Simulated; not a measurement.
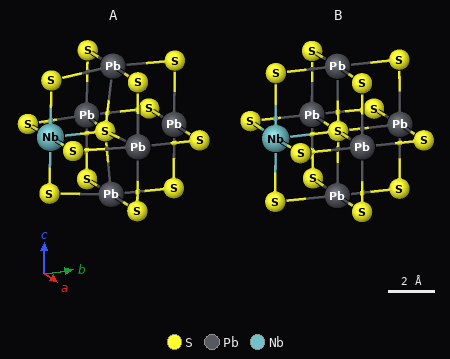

Two geometries of a defect cell of composition S32Pb31Nb (cell charge −1), drawn at one scale. One is the start of a relaxation, the other its converged end. The picture is a ball-and-stick view of the atoms within 5.0 Å of the atom that moves most (axes of the cell of the calculation (origin shifted)), seen slightly off an axis.

All numbers below come from an electronic-structure code, DFT, PBEsol, PAW, plane waves. Settings: plane-wave cutoff 420 eV; k-point mesh 1 × 1 × 1; mesh shifted by (0.25, 0.25, 0.25); collinear spin; atoms relaxed in a fixed cell; force threshold 0.03 eV/Å; at most 80 steps.

### Which geometry has the lower energy?

Structure A is the relaxed one. The atom that moves furthest is an S atom (0.39 Å roughly along −b). By element the largest moves are S 0.39 Å, Pb 0.08 Å, Nb 0.06 Å. The cell stays as it was. Near-neighbour distances that change, for instance: Nb–S 2.999 → 2.607 Å, Nb–S 2.976 → 2.590 Å, Nb–S 2.940 → 2.587 Å, Pb–S 2.954 → 3.301 Å. Bond angles that change, for instance: Pb–S–Pb 178.7° → 166.8°, Pb–S–Pb 178.2° → 166.9°, Pb–S–Nb 89.3° → 98.1°. Over 5 geometry steps the energy falls by 1.124 eV per cell of the calculation. Largest force component: 0.96 eV/Å at the start, 0.022 eV/Å at the end. Cost: 11 s on 1 × NVIDIA GB200 with 8 threads of Arm Neoverse-V2, peak memory 2.2 GiB.

Limits of the set-up: the cell is charged, on a uniform background, and energies carry no finite-size correction.
